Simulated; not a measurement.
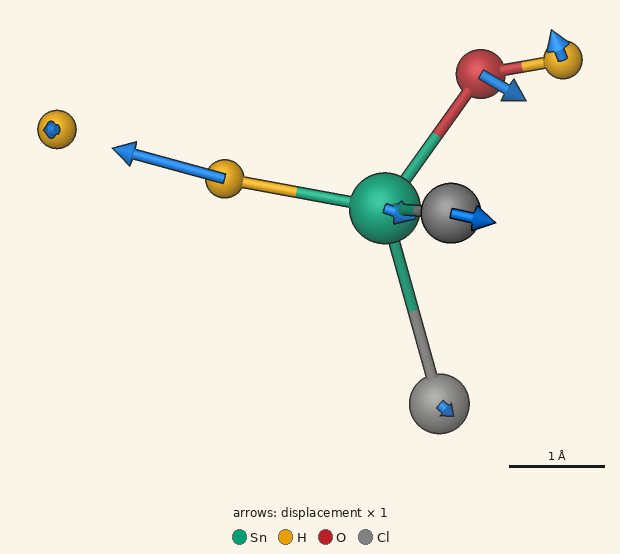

This is a relaxation of SnH₃OCl₂ (multiplicity 2). The starting structure is drawn; blue arrows show the displacements, at their true length. The two geometries are superimposed by the best rigid fit.

A ball-and-stick model, seen at a tilt.

The run was meant to prepare an end point of a later path (reaction) calculation, from a guessed geometry; whether the relaxed structure still is that end point isn't judged here.

Level of theory: UKS r2SCANh-D4/def2-SVP. Set-up: collinear spin; force threshold 0.03 eV/Å; at most 50 steps.

Question: What happened in the run?

Answer: Over 16 accepted moves (20 points after the start) the energy falls by 145.0 kJ/mol. The largest force component goes from 0.22 to 0.016 eV/Å. The line search rejected the trial steps at points 8, 13, 16, 19 of the run, counted from 0. The forces were under the threshold at step 18 (counted from 0), but the run went on from there. The largest move after the best rigid fit is that of an H atom, 1.25 Å. Largest moves by element: H 1.25 Å, O 0.57 Å, Cl 0.50 Å, Sn 0.37 Å. Near-neighbour distances that change, for instance: H–Sn 1.731 → 3.347 Å, H–H 1.855 → 0.757 Å, Cl–Sn 2.341 → 2.376 Å, O–Sn 1.961 → 1.989 Å. New bonds form, among them: H–H (1.85 → 0.76 Å). Bonds break, among them: H–Sn (1.73 → 3.35 Å). Among the angles between lasting bonds that change: O–Sn–Cl 109.5° → 103.8°, Cl–Sn–Cl 106.6° → 109.0°. Among other motions, groups turn about O–Sn by about 65°.

Run time: the r2SCANh-D4/def2-SVP relaxation behind this (7 atoms in its input) took 33 s of wall time on 4 threads of AMD EPYC 9R45 (Zen 5), with a peak memory of 0.38 GiB. Command: `dft run input.yaml --threads 4 --pin off --max-ram 5120MiB --backend cpu --events-out ev --progress --plain --runs-dir out`. The host was shared, so the time is rough. The program was a development build.
